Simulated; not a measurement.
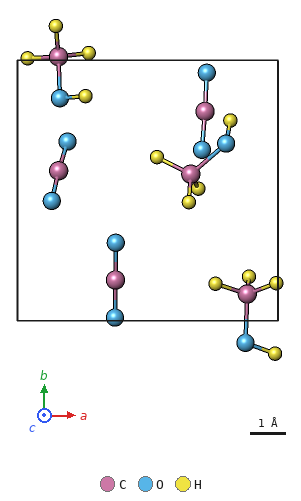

Starting frame of a dynamics run of a periodic cell with 3 CO2 + 3 CH3OH at 0.863 g/cm³. A ball-and-stick model of the simulation cell, seen along the c axis.

All numbers below come from an electronic-structure code, DFT PBE-D3(BJ), scalar-relativistic, plane waves, PAW.

Input
```yaml
crystal:
  lattice:
    - [7.599561, 0.0, 0.0]
    - [0.0, 7.599561, 0.0]
    - [0.0, 0.0, 7.599561]
  atoms:
    - { symbol: C, position: [0.71601367, 0.80001348, -0.05775184] }
    - { symbol: O, position: [0.72289983, 0.94862379, -0.10036904] }
    - { symbol: O, position: [0.70432127, 0.65267652, -0.01273363] }
    - { symbol: C, position: [0.15410964, 0.57229964, 0.59766826] }
    - { symbol: O, position: [0.12766624, 0.45642549, 0.69556666] }
    - { symbol: O, position: [0.1880471, 0.68413714, 0.49665835] }
    - { symbol: C, position: [0.37210366, 0.15273556, 0.25176103] }
    - { symbol: O, position: [0.37339963, 0.29578825, 0.3080014] }
    - { symbol: O, position: [0.3701215, 0.00868141, 0.19671733] }
    - { symbol: C, position: [0.15341337, 1.01053588, 0.78779785] }
    - { symbol: O, position: [0.15878841, 0.85069269, 0.88718833] }
    - { symbol: H, position: [0.03502648, 1.00416896, 0.70584517] }
    - { symbol: H, position: [0.257137, 0.85882297, 0.96813131] }
    - { symbol: H, position: [0.14329646, 1.12807396, 0.87215377] }
    - { symbol: H, position: [0.26956905, 1.02442633, 0.70182715] }
    - { symbol: C, position: [0.66142552, 0.55915603, 0.51941817] }
    - { symbol: O, position: [0.79704824, 0.67657688, 0.57702577] }
    - { symbol: H, position: [0.6540087, 0.4517499, 0.6159514] }
    - { symbol: H, position: [0.81335479, 0.76532194, 0.48412668] }
    - { symbol: H, position: [0.53160205, 0.62472712, 0.51296135] }
    - { symbol: H, position: [0.69031288, 0.5034765, 0.38832463] }
    - { symbol: C, position: [0.87819726, 0.09918868, 0.32541262] }
    - { symbol: O, position: [0.87134214, -0.08862216, 0.30482981] }
    - { symbol: H, position: [0.75642803, 0.13853762, 0.39231112] }
    - { symbol: H, position: [0.98491206, -0.130014, 0.26274944] }
    - { symbol: H, position: [0.98970027, 0.1407501, 0.40858014] }
    - { symbol: H, position: [0.88476347, 0.16564174, 0.19686067] }
basis:
  ecutwfc: 420.0
kpoints:
  mp_grid: { grid: [1, 1, 1] }
hamiltonian:
  xc: pbe
  dispersion: d3bj
scf:
  occupations: { method: fermi_dirac, width: 0.02 }
  lower_state_search: "off"
md:
  timestep: 0.75
  n_steps: 300
  ensemble: nvt_langevin
  temperature: 1000.0
  initial_velocities: maxwell_boltzmann
  seed: 204159
  friction: 0.02
```

Run as
```bash
dft run input.yaml --threads 1 --pin off --max-ram 3072MiB --backend cpu --events-out ev --progress --plain --runs-dir out
```

Predict how the run goes.

Answer. Over the second half the temperature averages 894 K (spread ±110 K). The potential energy still changes at the end, so equilibrium isn't shown. The potential energy in the second half lies on average 94.9 meV per atom above the first frame. In the second half of the run the atoms are, in the root-mean-square, this far from where they began (common drift taken out): H 1.16 Å, O 1.00 Å, C 0.60 Å. The heavy atoms stay within a fraction of a molecule's size of their starting places; so short a run doesn't tell a liquid from a solid.

Along the run (each row but the first and the last is the mean over the interval that it begins):

```csv
time (fs),potential energy (meV/atom),T (K)
0.0,0.0,963
27.8,65.7,751
55.5,71.6,786
83.2,70.0,800
111.0,78.3,943
138.8,93.3,939
166.5,105.0,846
194.2,102.2,847
222.0,81.8,954
```

The paths of the atoms:

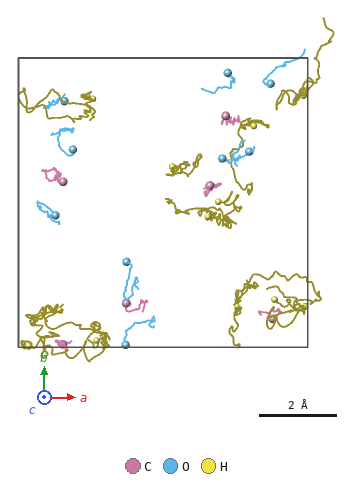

Limits of the set-up: the periodic images lie only 7.6 Å apart, so the values are limited by the cell's size.

Cost: a run of the PBE-D3(BJ) dynamics calculation behind this (27 atoms in its input) took 7.5 min on one thread of Intel Xeon 6975P-C (Granite Rapids). The host was shared, so the time is rough. The program was a development build.
